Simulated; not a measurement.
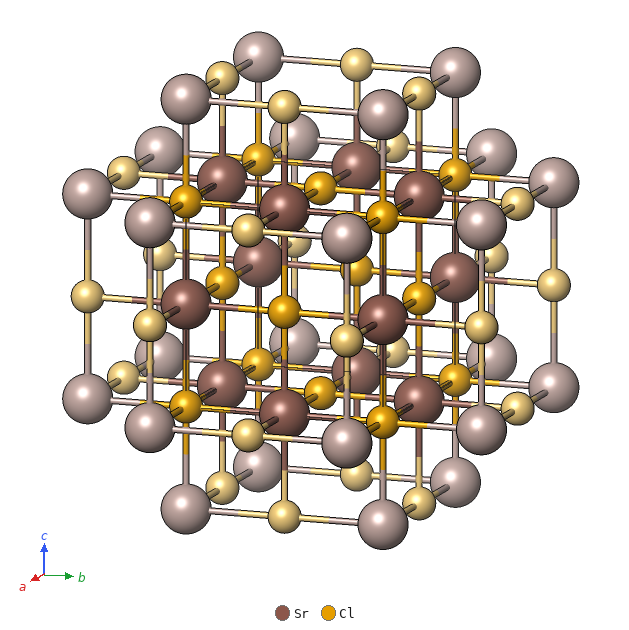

The figure gives a ball-and-stick picture of the atoms, viewed slightly off an axis. The conventional unit cell is outlined; an atom on or near a face, edge or corner is repeated at each equivalent position. The first bonded neighbours in the surrounding cells are also shown, in fainter colours.

Sr3Cl4, space group Pm-3m (No. 221), a = 5.972 Å, b = 5.972 Å, c = 5.972 Å, α = 90.00°, β = 90.00°, γ = 90.00°. The initial geometry was a random cell made by a generator, so it need not be a real form of the compound. Earlier steps of the study may have refined or changed the cell and positions. The program was used for an electronic-structure calculation on it.

This one geometry was computed with an electronic-structure code (DFT, plane waves, PAW) at three levels of theory: PBEsol, PBE and r2SCAN.

Which level gives the highest pressure at this volume, and what does that say about its equilibrium volume?

Highest: PBE (0.0 GPa), which points to the largest equilibrium volume. Lowest, with the smallest volume: PBEsol (-1.8 GPa). Levels within 0.5 GPa of each other can't be told apart.

How does the band gap change with the level of theory?

All levels give a metal.

Collect the results in a table.

| level | cutoff (eV) | k-mesh of the run's cell | gap (eV) | pressure (GPa) |
| --- | --- | --- | --- | --- |
| PBEsol | 420 | 6×6×6 | metal | -1.8 |
| PBE | 420 | 6×6×6 | metal | 0.0 |
| r2SCAN | 500 | 6×6×6 | metal | -1.0 |

Gaps are taken on the k-mesh, the band path or extra points of each run.

Wall times with 7 atoms in the input: PBE single point, 70 s; PBEsol single point, 73 s; r2SCAN single point, 1.8 min. They ran on one thread of Arm Neoverse V2. Launch command: `dft run input.yaml --threads 1 --pin off --max-ram 2048MiB --backend cpu --events-out ev --progress --plain --runs-dir out`. This isn't a like-for-like benchmark. The hosts were shared, so the times are rough. The program was a development build.
